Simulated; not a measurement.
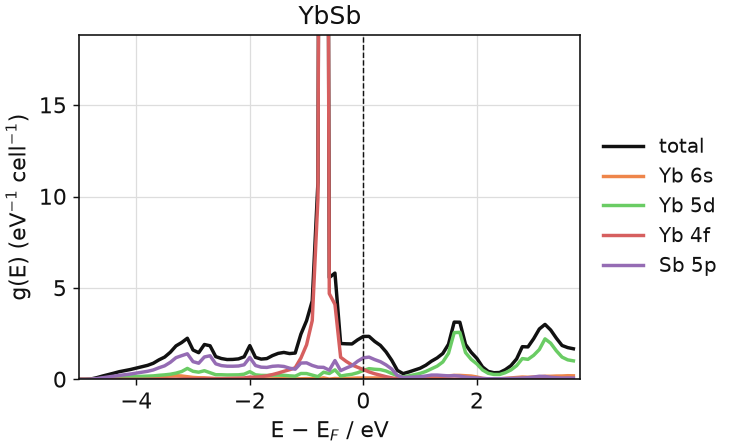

Density of states. Energies are counted from the Fermi level. The partial curves are projected on Löwdin-orthogonalised atomic shells.

System: YbSb, space group Pm-3m (No. 221), 2 atoms in the cell, CsCl type.

```cif
data_structure
_symmetry_space_group_name_H-M 'Pm-3m'
_symmetry_Int_Tables_number 221
_cell_length_a 3.8711
_cell_length_b 3.8711
_cell_length_c 3.8711
_cell_angle_alpha 90.000
_cell_angle_beta 90.000
_cell_angle_gamma 90.000
_cell_volume 58.01
loop_
_atom_site_label
_atom_site_type_symbol
_atom_site_symmetry_multiplicity
_atom_site_Wyckoff_symbol
_atom_site_fract_x
_atom_site_fract_y
_atom_site_fract_z
_atom_site_occupancy
Yb1 Yb 1 a 0.00000 0.00000 0.00000 1
Sb1 Sb 1 b 0.50000 0.50000 0.50000 1
```

Computed with an electronic-structure code: DFT PBE+U, scalar-relativistic, plane waves, PAW, Ueff = 2 eV on Yb f, spin-polarised, 8×8×8 k mesh, 420 eV cutoff.

Metal or insulator, and how many states lie at the Fermi level?

Answer. It is a metal. The density of states at the Fermi level is about 2.2 per eV and cell (mean within 0.25 eV), or 1.1 per atom.

Where is the centre of the Yb 4f band?

Answer. Over the range shown, the centre of the Yb 4f weight lies 0.7 eV below the Fermi level, and the shell is essentially full.

What carries the states at the Fermi level?

Answer. By projected weight, the states within 0.3 eV of the Fermi level are Sb 5p (45 %), Yb 4f (30 %) and Yb 5d (20 %).

The structure was built from a prototype or by substitution, so it need not be a known phase. Some starting moments didn't survive the run. Spin-orbit coupling is left out, which matters for Yb.

Time and hardware: the PBE+U single point behind this (2 atoms in its input) needed 3.1 s of wall time on 2 threads of Intel Xeon 6975P-C (Granite Rapids), with a peak memory of 0.5 GiB. Launch command: `dft run input.yaml --threads 2 --pin off --max-ram 2662MiB --backend cpu --events-out ev --progress --plain --runs-dir out`. The host was shared, and the program was a development build.
